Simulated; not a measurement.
# Electron bands of 1T-MnSe₂ monolayer by spin

1T-MnSe₂ monolayer, a = 3.410 Å in the plane. A PBE calculation by the program (a plane-wave cutoff of 420 eV and 18 × 18 × 1 k-points). The cell of 3 atoms carries a moment of 2.71 μB. Zero is the Fermi level, the same for both spins.

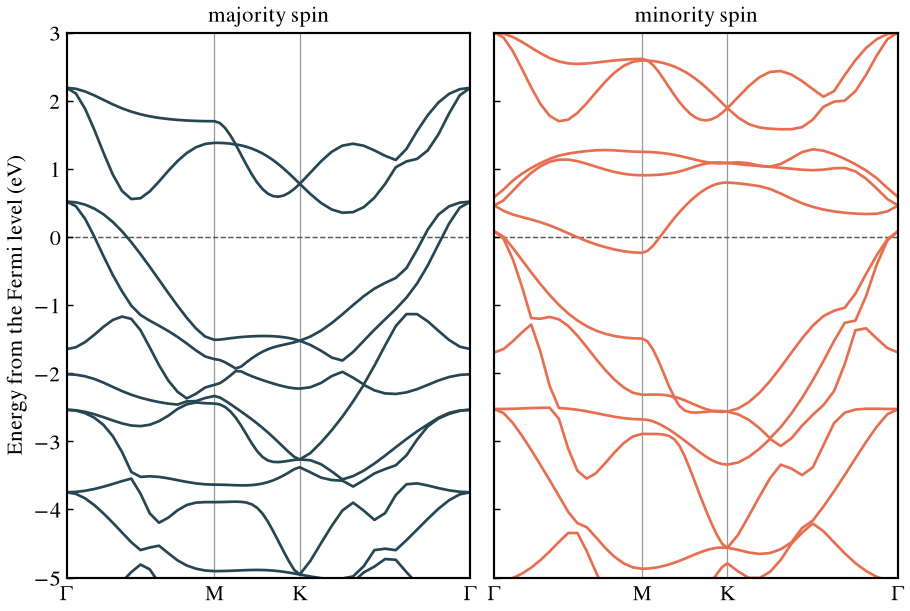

Two majority bands cross the Fermi level. Three minority bands cross the Fermi level. The bands are those of this one magnetic state; whether another order of the moments lies lower isn't tested here. The run leaves out spin–orbit coupling, which splits some of these bands by up to a few tenths of an eV.

Measured cost: 28 s on 2 threads of Intel Xeon Platinum 8488C (Sapphire Rapids), shared host (SCF, bands and DOS, PBE-D3(BJ), spin-polarised, MnSe2, 3 atoms, k-mesh 18×18×1, cutoff 420 eV).
